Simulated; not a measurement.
# Interface layers in Zr/WSe2/Zr, part 5 of 6

The clean Zr/WSe2/Zr junction against two with a changed interface. Both electrodes are Zr hcp(0001); the barrier is WSe2 3R layers (two layers in the relaxed core). In the first transport cell, after relaxation, the nearest pair of electrode and barrier is Zr–Se at 2.79 Å, along the normal, at the lower face and Zr–Se at 2.79 Å, along the normal, at the upper one. Added layers are forced onto the same net, whatever their own spacing. All share a net of side 3.3 Å, which strains the lower electrode by +2.2 % and the barrier by +0.0 %, against typed lattice constants near PBE's. The first steps treat the bulk electrodes alone.

PBE+D3(BJ) DFT, plane waves, PAW files (the session's first sound run).

So far, transmission at the Fermi level (a spin, zone mean): step 4 (transmission over a wide range of energy, inserted clean, atomic planes in the …) 0.00836; step 5 (conductance on a fine mesh, inserted clean, atomic planes in the barrier 6) 0.0109.

### 7. The open system: T(E), inserted 1 monolayer of Cu at the left face, gap between the electrodes 16.97 Å

This step: PBE DFT, plane waves, PAW files; ballistic transmission by layer matching between semi-infinite leads.

System of this step: Zr/1 monolayer of Cu/WSe2/Zr. The cell holds 29 atoms: 22 Zr, 1 Cu, 4 Se and 2 W. Its edges and angles: a = 3.300 Å, b = 3.300 Å, c = 80.670 Å, α = 90.0°, β = 90.0°, γ = 120.0°. Regions: left electrode, 11 atoms (11 Zr); barrier, 7 atoms (1 Cu, 4 Se and 2 W); right electrode, 11 atoms (11 Zr). Vacuum lies along c.

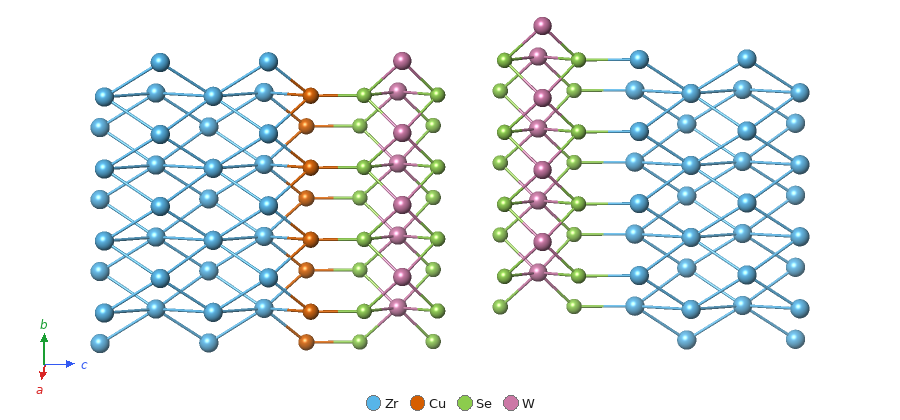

The cell of this step (zirconium blue, copper orange, selenium green, tungsten pink). Drawn is a stretch of 32 Å of the 67 Å that the atoms span along c, seen along the normal of the bc plane, with neighbouring cells across it.

A wide window again for the changed junction, to set beside the clean one.

input.yaml reads:

```yaml
crystal:
  lattice:
    - [3.3, 0.0, 0.0]
    - [-1.65, 2.8578838325, 0.0]
    - [0.0, 0.0, 80.6702287919]
  atoms:
    - { symbol: Zr, position: [0.0, 0.0, 0.0867730277] }
    - { symbol: Zr, position: [0.33333333, 0.66666667, 0.1176219144] }
    - { symbol: Zr, position: [0.0, 0.0, 0.148470801] }
    - { symbol: Zr, position: [0.33333333, 0.66666667, 0.1793196877] }
    - { symbol: Zr, position: [0.0, 0.0, 0.2101685744] }
    - { symbol: Zr, position: [0.33333333, 0.66666667, 0.241017461] }
    - { symbol: Zr, position: [0.0, 0.0, 0.2718663477] }
    - { symbol: Zr, position: [0.33333333, 0.66666667, 0.3027152343] }
    - { symbol: Zr, position: [0.0, 0.0, 0.333564121] }
    - { symbol: Zr, position: [0.33333333, 0.66666667, 0.3644130077] }
    - { symbol: Zr, position: [0.0, 0.0, 0.3949346566] }
    - { symbol: Cu, position: [0.33333333, 0.66666667, 0.4197604664] }
    - { symbol: Se, position: [0.33333333, 0.66666667, 0.4500931974] }
    - { symbol: W, position: [0.0, 0.0, 0.4708851166] }
    - { symbol: Se, position: [0.33333333, 0.66666667, 0.4917148032] }
    - { symbol: Se, position: [0.0, 0.0, 0.528930208] }
    - { symbol: W, position: [0.66666667, 0.33333333, 0.5496388522] }
    - { symbol: Se, position: [0.0, 0.0, 0.5708060408] }
    - { symbol: Zr, position: [0.0, 0.0, 0.6053314797] }
    - { symbol: Zr, position: [0.33333333, 0.66666667, 0.6355869923] }
    - { symbol: Zr, position: [0.0, 0.0, 0.666435879] }
    - { symbol: Zr, position: [0.33333333, 0.66666667, 0.6972847657] }
    - { symbol: Zr, position: [0.0, 0.0, 0.7281336523] }
    - { symbol: Zr, position: [0.33333333, 0.66666667, 0.758982539] }
    - { symbol: Zr, position: [0.0, 0.0, 0.7898314256] }
    - { symbol: Zr, position: [0.33333333, 0.66666667, 0.8206803123] }
    - { symbol: Zr, position: [0.0, 0.0, 0.851529199] }
    - { symbol: Zr, position: [0.33333333, 0.66666667, 0.8823780856] }
    - { symbol: Zr, position: [0.0, 0.0, 0.9132269723] }
kpoints:
  mp_grid: { grid: [12, 12, 1] }
scf:
  occupations: { method: fermi_dirac, width: 0.1 }
  max_iter: 150
hamiltonian:
  xc: pbe
output:
  transmission:
    kmesh: [12, 12]
    e_range: [-2.5, 2.5]
    de: 0.1
    leads: [[4, 6], [23, 25]]
  dos: { projected: true, e_range: [-6, 5], de: 0.05 }
  write_potential: true
  write_density: true
  volumetric_format: npy
  elf: true
```

On the command line:

```
$ dft run input.yaml --threads 4 --pin off --max-ram 12288MiB --backend cpu --events-out ev --progress --plain --runs-dir out
```

Numbers of over 12 decimals in the logs are rounded to 6 here.

Log:

```text
[...]
Crystal: 29 atoms, lattice volume = 760.802 Å³
Basis set: ecut = 420 eV, 15125 PW (Γ)
Bands: 225, of which v1, the nominal top of the filled ones, is band 188 counted from 1 (187 counted from 0)
Symmetry: 6 space group operations
[...]
k-points: 19 of 144 (time reversal used)
[...]
SCF iter   1: F=—  HF=-141315.990466 eV  |F-HF|=—  |Δ(HF+E_count)|=         —  Δρ=6.26e-3  dr2=5.77e1  ethr=1.77e-3  ⟨swp⟩=8.0  Hψ=15437  notcnv=0
[...]
SCF iter  13: F=-141315.769091 eV  HF=-141315.769091 eV  |F-HF|=6.16e-8  |Δ(HF+E_count)|=   3.23e-9  Δρ=1.04e-6  dr2=6.65e-8  ethr=2.67e-11  ⟨swp⟩=10.2  Hψ=14465  notcnv=0
SCF 1 converged in 13 iterations: F = -141315.769091 eV  dr2 = 6.65e-8
[...]
transmission: 161 of 1577 steps passed
transmission: 319 of 1577 steps passed
[...]
transmission: 1577 of 1577 steps passed
[...]
SCF converged after 13 iterations
Free energy (F): -141315.769091 eV
[...]
Internal energy: -141314.886965 eV  (E = F + TS)
E sigma→0 (E₀):  -141315.328028 eV
Entropy (-TS):   -0.882126 eV (-30.418 meV/atom)
Fermi energy:    11.321188 eV
[...]
--- Band table (eV; the first three rows and the last of 19) ---
  k-point 0: bands = [... 184 lower, 11.9124, 11.9169, 11.9169, 11.9203, 11.9203, 11.9256, 12.0260, 12.0416, ... 33 higher]
  k-point 1: bands = [... 184 lower, 11.8456, 11.8693, 11.9265, 11.9273, 11.9298, 11.9300, 11.9859, 12.0180, ... 33 higher]
  k-point 2: bands = [... 184 lower, 11.3225, 11.3512, 11.5258, 11.5332, 11.5910, 11.8089, 11.8112, 11.8873, ... 33 higher]
  k-point 18: bands = [... 184 lower, 10.5263, 10.6607, 11.2738, 11.3030, 11.3045, 11.3301, 11.3309, 11.3333, ... 33 higher]
--- Transmission ---
  basis      : 85 plane waves across, 83 finite elements along
  points     : 19, standing for a mesh of 12 x 12
[...]
channels       : 6.944444e-1 a spin
[...]
slowest decay  : 0.0773 /Å at (0.2500, 0.1667)
[...]
channels       : 6.944444e-1 a spin
[...]
slowest decay  : 0.0773 /Å at (0.2500, 0.1667)
  junction   : crystal 0 to crystal 1, 19.99 to 59.29 Å
    transmission   : 1.184417e-3 a spin
[...]
```

It took 5.3 min on 4 threads of Arm Neoverse V2, shared host; peak memory 5.6 GiB; 21 min of CPU time.

Numbers from this step:

* free energy: -141315.7691 eV
* Fermi energy: 11.32 eV
* transmission at the Fermi level (a spin, zone mean): 0.001184
* channels of the lower lead: 0.6944
* channels of the upper lead: 0.6944
* potential step in the lower lead: 26.4 meV
* potential step in the upper lead: 26.2 meV

One spin. Transmission, zone mean against energy, zero at the Fermi level:

| energy (eV) | transmission, zone mean |
| --- | --- |
| -2.50 | 0.0828 |
| -2.20 | 0.0655 |
| -1.90 | 0.00884 |
| -1.60 | 0.00169 |
| -1.30 | 5.8e-4 |
| -1.00 | 7.1e-4 |
| -0.70 | 0.00343 |
| -0.40 | 0.00160 |
| -0.10 | 4.8e-4 |
| 0.00 | 0.00118 |
| 0.10 | 0.00198 |
| 0.40 | 0.103 |
| 0.50 | 0.121 |
| 0.70 | 0.103 |
| 0.90 | 0.111 |
| 1.00 | 0.0988 |
| 1.20 | 0.145 |
| 1.30 | 0.136 |
| 1.60 | 0.0948 |
| 1.90 | 0.0868 |
| 2.20 | 0.169 |
| 2.40 | 0.150 |
| 2.50 | 0.0884 |

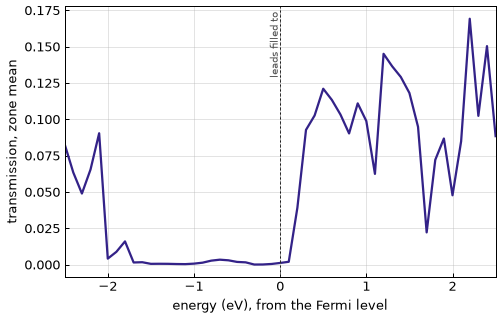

Transmission, zone mean, plotted against energy.

One spin. Open channels, zone mean against energy, zero at the Fermi level:

| energy (eV) | lower lead | upper lead |
| --- | --- | --- |
| -2.500 | 1 | 1 |
| -2.000 | 0.660 | 0.660 |
| -1.500 | 0.562 | 0.562 |
| -1.000 | 1.35 | 1.35 |
| -0.500 | 1.27 | 1.27 |
| 0.000 | 0.694 | 0.694 |
| 0.500 | 1.19 | 1.19 |
| 1.000 | 1.30 | 1.30 |
| 1.500 | 1.02 | 1.02 |
| 2.000 | 1.10 | 1.10 |
| 2.500 | 1.09 | 1.09 |

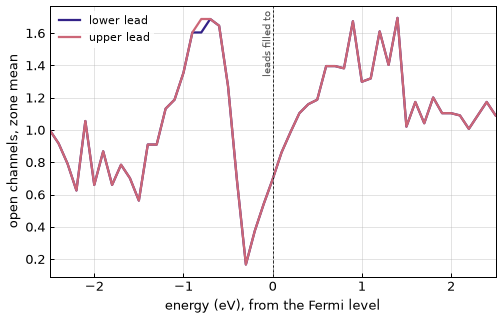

Open channels, zone mean, plotted against energy.

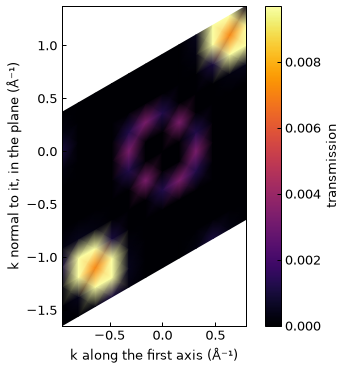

Transmission over k1 and k2. At 0.0000 eV from the Fermi level.

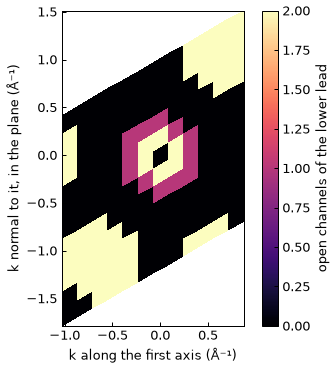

Open channels of the lower lead over k1 and k2. At 0.0000 eV from the Fermi level.

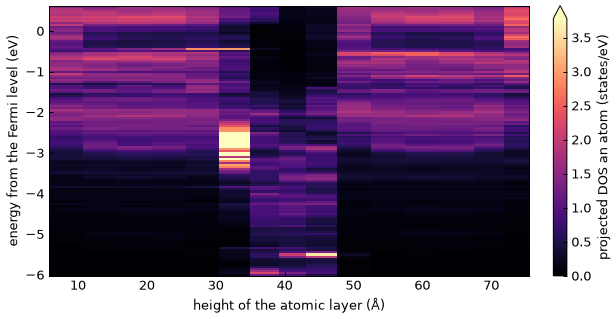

Projected DOS an atom over height of the atomic layer and energy from the Fermi level. Layers: Zr Zr Zr Zr Zr Zr Zr Zr Zr Zr Zr Cu Se W Se Se W Se Zr Zr Zr Zr Zr Zr Zr Zr Zr Zr Zr; projections on atoms miss part of the total, and the computed bands can run out at the top of the range; a column is the mean of 2 neighbouring layers, the last of those left over.

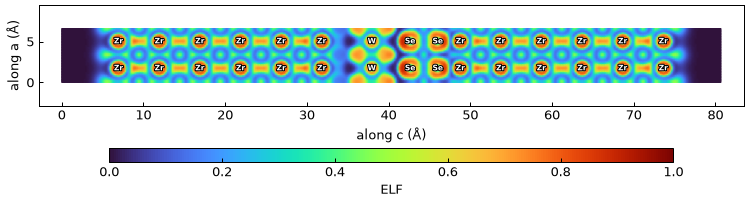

ELF in the ca plane at fractional y = 1.000, with atoms of Zr and W and Se within 0.2 Å of it. It is the smooth field of the valence electrons, not physical close to the nuclei. The map starts off the cell's origin, so that atoms lie inside it.

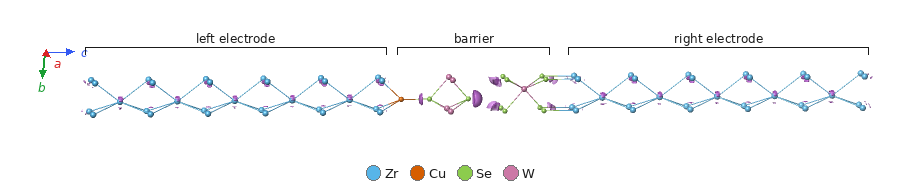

Surface of ELF = 0.82. Bonds to atoms that aren't drawn are left out. Cu lies hidden behind other atoms in this view.

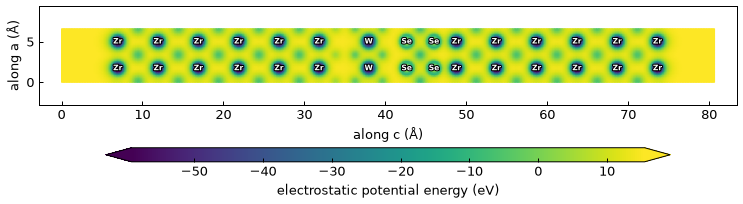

Electrostatic potential energy in the ca plane at fractional y = 1.000, with atoms of Zr and W and Se within 0.2 Å of it. With pseudopotentials it is smooth inside the atoms' cores, unlike the true potential. The map starts off the cell's origin, so that atoms lie inside it.

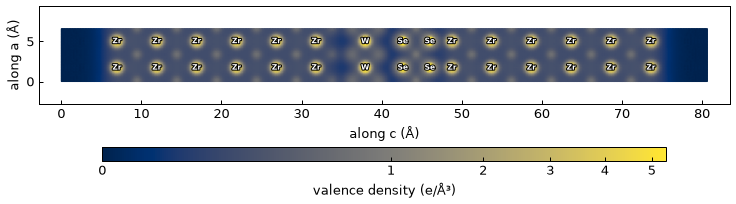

Valence density in the ca plane at fractional y = 1.000, with atoms of Zr and W and Se within 0.2 Å of it. It is the smooth field of the valence electrons, not physical close to the nuclei. The map starts off the cell's origin, so that atoms lie inside it. The colour scale is stretched toward low values.

At the Fermi level the transmission is 0.0012, as a zone mean for one spin on this coarse mesh. In the worse lead the potential repeats within 26 meV, which the program flags as too much for a lead, so G carries that doubt.

### 8. Conductance, inserted 1 monolayer of Cu at the left face, gap between the electrodes 16.97 Å

The conductance of the changed junction, on the mesh and energies of the first conductance run.

Changes to input.yaml since step 7:

```diff
@@ -44,10 +44,5 @@
   transmission:
-    kmesh: [12, 12]
-    e_range: [-2.5, 2.5]
-    de: 0.1
+    kmesh: [30, 30]
+    e_range: [-0.26, 0.27]
+    de: 0.0375
     leads: [[4, 6], [23, 25]]
-  dos: { projected: true, e_range: [-6, 5], de: 0.05 }
-  write_potential: true
-  write_density: true
-  volumetric_format: npy
-  elf: true
```

Log:

```text
[...]
Crystal: 29 atoms, lattice volume = 760.802 Å³
Basis set: ecut = 420 eV, 15125 PW (Γ)
Bands: 225, of which v1, the nominal top of the filled ones, is band 188 counted from 1 (187 counted from 0)
Symmetry: 6 space group operations
[...]
k-points: 19 of 144 (time reversal used)
[...]
SCF iter   1: F=—  HF=-141315.990466 eV  |F-HF|=—  |Δ(HF+E_count)|=         —  Δρ=6.26e-3  dr2=5.77e1  ethr=1.77e-3  ⟨swp⟩=8.0  Hψ=15437  notcnv=0
[...]
SCF iter  13: F=-141315.769091 eV  HF=-141315.769091 eV  |F-HF|=6.16e-8  |Δ(HF+E_count)|=   3.23e-9  Δρ=1.04e-6  dr2=6.65e-8  ethr=2.67e-11  ⟨swp⟩=10.2  Hψ=14465  notcnv=0
SCF 1 converged in 13 iterations: F = -141315.769091 eV  dr2 = 6.65e-8
[...]
transmission: 727 of 7189 steps passed
transmission: 1438 of 7189 steps passed
[...]
transmission: 7189 of 7189 steps passed
SCF converged after 13 iterations
Free energy (F): -141315.769091 eV
[...]
Internal energy: -141314.886965 eV  (E = F + TS)
E sigma→0 (E₀):  -141315.328028 eV
Entropy (-TS):   -0.882126 eV (-30.418 meV/atom)
Fermi energy:    11.321188 eV
[...]
--- Band table (eV; the first three rows and the last of 19) ---
  k-point 0: bands = [... 184 lower, 11.9124, 11.9169, 11.9169, 11.9203, 11.9203, 11.9256, 12.0260, 12.0416, ... 33 higher]
  k-point 1: bands = [... 184 lower, 11.8456, 11.8693, 11.9265, 11.9273, 11.9298, 11.9300, 11.9859, 12.0180, ... 33 higher]
  k-point 2: bands = [... 184 lower, 11.3225, 11.3512, 11.5258, 11.5332, 11.5910, 11.8089, 11.8112, 11.8873, ... 33 higher]
  k-point 18: bands = [... 184 lower, 10.5263, 10.6607, 11.2738, 11.3030, 11.3045, 11.3301, 11.3309, 11.3333, ... 33 higher]
--- Transmission ---
  basis      : 85 plane waves across, 79 finite elements along
  points     : 91, standing for a mesh of 30 x 30
[...]
filled         : 50.2 meV under the level at which it is neutral
    channels       : 6.044444e-1 a spin
[...]
slowest decay  : 0.0118 /Å at (0.2333, 0.2000)
[...]
filled         : 50.0 meV under the level at which it is neutral
    channels       : 6.044444e-1 a spin
[...]
slowest decay  : 0.0110 /Å at (0.2333, 0.2000)
  junction   : crystal 0 to crystal 1, 19.99 to 59.29 Å
    transmission   : 1.491618e-3 a spin
[...]
```

It took 7.4 min on 4 threads; peak memory 4.7 GiB; 27 min of CPU time.

This step gave:

- transmission at the Fermi level (a spin, zone mean): 0.001492
- channels of the lower lead: 0.6044
- channels of the upper lead: 0.6044
- ballistic conductance of the lower lead: 5.21e14 S/m²
- ballistic conductance of the upper lead: 5.21e14 S/m²

One spin. Transmission, zone mean against energy, zero at the Fermi level:

| energy (eV) | transmission, zone mean |
| --- | --- |
| -0.260 | 3.2e-4 |
| -0.223 | 3.9e-4 |
| -0.185 | 5.8e-4 |
| -0.147 | 6.4e-4 |
| -0.110 | 6.7e-4 |
| -0.072 | 8.9e-4 |
| -0.035 | 0.00159 |
| 0.003 | 0.00149 |
| 0.040 | 0.00161 |
| 0.077 | 0.00204 |
| 0.115 | 0.00451 |
| 0.152 | 0.0181 |
| 0.190 | 0.0463 |
| 0.228 | 0.0608 |
| 0.265 | 0.0640 |

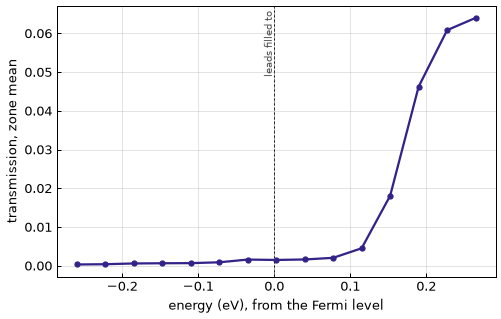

Transmission, zone mean, plotted against energy.

One spin. The open channels, zone mean, lower lead = upper lead by energy, zero at the Fermi level:

| energy (eV) | open channels, zone mean, lower lead = upper lead |
| --- | --- |
| -0.260 | 0.28 |
| -0.223 | 0.327 |
| -0.185 | 0.413 |
| -0.147 | 0.467 |
| -0.110 | 0.493 |
| -0.072 | 0.607 |
| -0.035 | 0.6 |
| 0.003 | 0.604 |
| 0.040 | 0.678 |
| 0.077 | 0.731 |
| 0.115 | 0.804 |
| 0.152 | 0.844 |
| 0.190 | 1.06 |
| 0.228 | 1.12 |
| 0.265 | 1.12 |

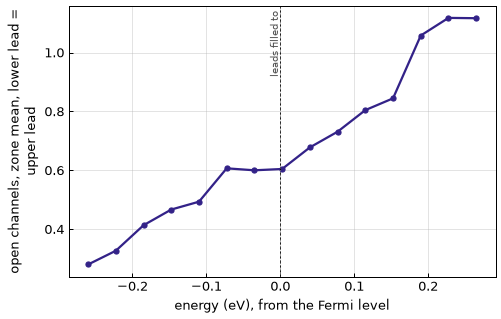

Open channels, zone mean, lower lead = upper lead, plotted against energy.

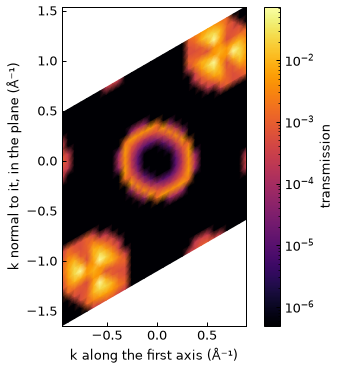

Transmission over k1 and k2. At 0.0025 eV from the Fermi level; zeros and values more than six decades under the largest are shown at that floor.

The program gives no conductance here: it finds the energies too few or too far apart for a thermal average of this T(E). In the worse lead the potential repeats within 26 meV, which the program flags as too much for a lead, so G carries that doubt.

### 9. Relaxing the interfaces, 15 atoms, inserted 1 monolayer of Al at the left face

This step: PBE+D3(BJ) DFT, plane waves, PAW files.

System of this step: Zr/1 monolayer of Al/WSe2/Zr. The cell holds 15 atoms: 8 Zr, 1 Al, 4 Se and 2 W. Cell: a = 3.300 Å, b = 3.300 Å, c = 49.265 Å, α = 90.0°, β = 90.0°, γ = 120.0°. Vacuum lies along c.

The new interface needs a relaxation of its own, since bond lengths at the faces set the dipole and the overlap. A short slab in vacuum serves: only the barrier and the layers next to it are taken over, and later cells can add or drop layers in the barrier's middle. The dipole correction removes the field that unlike faces would set up across the vacuum. Dispersion is added because the sheets are held by van der Waals forces.

input.yaml reads:

```yaml
crystal:
  lattice:
    - [3.3, 0.0, 0.0]
    - [-1.65, 2.8578838325, 0.0]
    - [0.0, 0.0, 49.2649664748]
  atoms:
    - { symbol: Zr, position: [0.33333333, 0.66666667, 0.1623872007] }
    - { symbol: Zr, position: [0.0, 0.0, 0.2140625598] }
    - { symbol: Zr, position: [0.33333333, 0.66666667, 0.2657379188] }
    - { symbol: Zr, position: [0.0, 0.0, 0.3174132778] }
    - { symbol: Al, position: [0.33333333, 0.66666667, 0.3647137768] }
    - { symbol: Se, position: [0.33333333, 0.66666667, 0.423579137] }
    - { symbol: W, position: [0.0, 0.0, 0.4576804492] }
    - { symbol: Se, position: [0.33333333, 0.66666667, 0.4917817613] }
    - { symbol: Se, position: [0.0, 0.0, 0.5555187376] }
    - { symbol: W, position: [0.66666667, 0.33333333, 0.5896200498] }
    - { symbol: Se, position: [0.0, 0.0, 0.6237213619] }
    - { symbol: Zr, position: [0.0, 0.0, 0.6825867222] }
    - { symbol: Zr, position: [0.33333333, 0.66666667, 0.7342620812] }
    - { symbol: Zr, position: [0.0, 0.0, 0.7859374402] }
    - { symbol: Zr, position: [0.33333333, 0.66666667, 0.8376127993] }
kpoints:
  mp_grid: { grid: [8, 8, 1] }
scf:
  occupations: { method: fermi_dirac, width: 0.1 }
  max_iter: 150
hamiltonian:
  xc: pbe
  dispersion: d3bj
efield:
  axis: 3
  dipole_correction: true
relax:
  f_tol: 0.04
  max_steps: 60
output:
  forces: true
```

Log:

```text
[...]
Crystal: 15 atoms, lattice volume = 464.619 Å³
Basis set: ecut = 420 eV, 9225 PW (Γ), exchange–correlation on 48×48×720 points (8 copies of the dense FFT grid, shifted against one another)
Bands: 115, of which v1, the nominal top of the filled ones, is band 96 counted from 1 (95 counted from 0)
Symmetry: 6 space group operations
[...]
- { symbol: W, position: [0.666667, 0.333333, 0.585803] }
    - { symbol: Se, position: [9.8686491399473e-18, 4.4408921026365286e-17, 0.620463] }
    - { symbol: Zr, position: [9.8686491399473e-18, 4.4408921026365286e-17, 0.676997] }
    - { symbol: Zr, position: [0.333333, 0.666667, 0.726516] }
    - { symbol: Zr, position: [9.8686491399473e-18, 4.4408921026365286e-17, 0.778928] }
    - { symbol: Zr, position: [0.333333, 0.666667, 0.827035] }
[key lines of the parts left out:]
SCF converged after 4 iterations
Free energy (F): -76661.563062 eV
Fermi energy:    8.366121 eV
Dipole field:    D = 0.000004 V/Å  (p = 0.000011 e·Å, saw-weighted, corrected)
Work function:   Φ+ = 4.0951 eV   Φ− = 4.0954 eV
```

Elapsed: 98 s, on 4 threads; peak memory 1.5 GiB; 6.4 min of CPU time.

The steps of the relaxation:

| step | energy less that of the first step (eV) | largest force component (eV/Å) |
| --- | --- | --- |
| 1 | 0.0000 | 0.6356 |
| 2 | -0.1739 | 0.4551 |
| 3 | -0.2625 | 0.2214 |
| 4 | -0.2931 | 0.0394 |
| 5 | -0.2931 | 0.0394 |
| 6 | -0.2997 | 0.1024 |
| 7 | -0.3017 | 0.0676 |
| 8 | -0.3037 | 0.0097 |
| 9 | -0.3037 | 0.0097 |

Forces are held to the 6 operations that the run works with; a distortion that breaks them can't arise in this run.

The atoms that moved most (Å):

| atom | dx | dy | dz | length |
| --- | --- | --- | --- | --- |
| Zr1 | 0.000 | 0.000 | 0.625 | 0.625 |
| Zr15 | 0.000 | 0.000 | -0.521 | 0.521 |
| Zr3 | 0.000 | 0.000 | 0.461 | 0.461 |
| Zr2 | 0.000 | 0.000 | 0.453 | 0.453 |
| Zr4 | 0.000 | 0.000 | 0.404 | 0.404 |
| Zr13 | 0.000 | 0.000 | -0.382 | 0.382 |
| Zr14 | 0.000 | 0.000 | -0.345 | 0.345 |
| Zr12 | 0.000 | 0.000 | -0.275 | 0.275 |

The largest force component on a free atom ends at 0.0097 eV/Å. At one or more of this run's solves the program warned of density in the dipole ramp over its bound, where dipole, forces and levels can be off.

[end of part 5 of 6]

[Logs are printed without paths, hosts, clocks, repeated set-up lines and the standing remarks that a program may print on its own settings, such as how far it seeks lower states.]

[Hosts, paths, dates, database ids (printed as entryN), source tags and the programs' standing remarks are cut or masked in the printed files.]
